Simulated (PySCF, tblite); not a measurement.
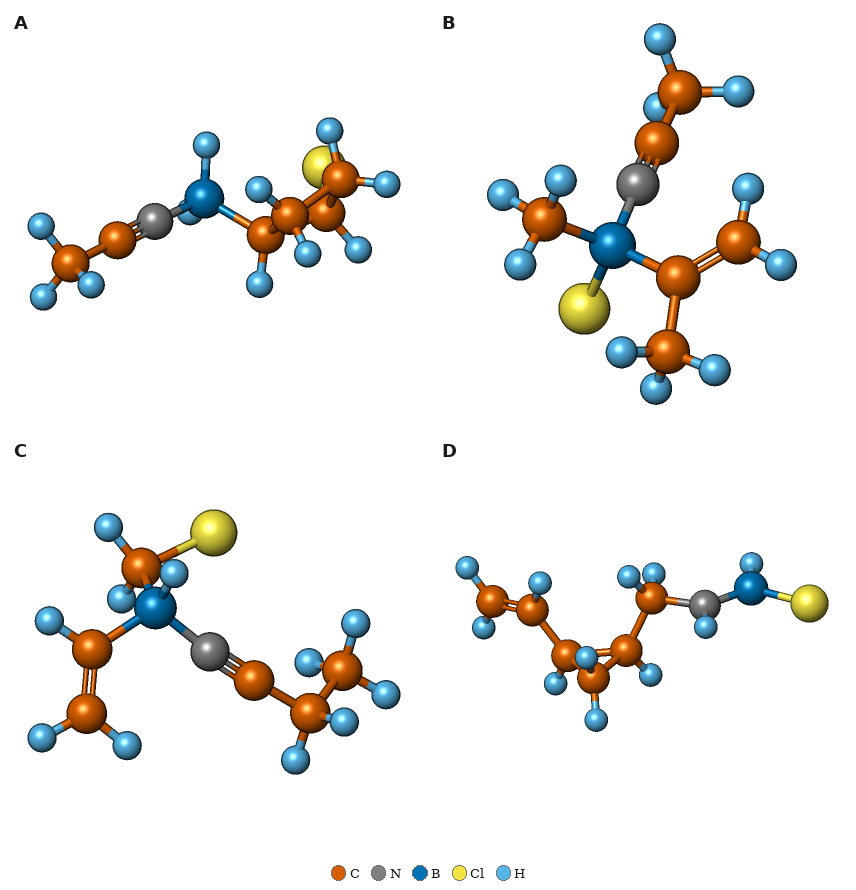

Figure made from data computed with PySCF and tblite.

```xyz
20
charge 0, multiplicity 1
C    -2.1412   -1.6459   -1.5458
C    -2.4902   -0.8565   -0.5437
B    -1.5246   -0.1419    0.5182
C    -1.6181    1.4939    0.3355
Cl   -0.3458    2.3761    1.2385
N    -0.1168   -0.4634    0.2245
C     1.0112   -0.5405    0.0295
C     2.4288   -0.5784   -0.1646
C     3.0422    0.7525    0.2873
H    -1.1091   -1.8955   -1.7473
H    -2.8597   -2.0920   -2.2181
H    -3.5484   -0.6593   -0.4080
H    -1.7213   -0.4917    1.6396
H    -2.5653    1.8759    0.7122
H    -1.5040    1.8076   -0.7019
H     2.8417   -1.4083    0.4169
H     2.6395   -0.7582   -1.2230
H     2.8081    0.9444    1.3311
H     4.1215    0.7181    0.1670
H     2.6463    1.5739   -0.3037
```

> Which picture belongs to the input above?

C. The file holds C6H11BClN, `C=C[B@H-](CCl)[N+]#CCC`.

Wall-clock with 20 atoms in the input: PySCF, 79 s, on one thread of Arm Neoverse N1. Time covers all that its run computed. The hosts were shared with other jobs, which can slow a run.
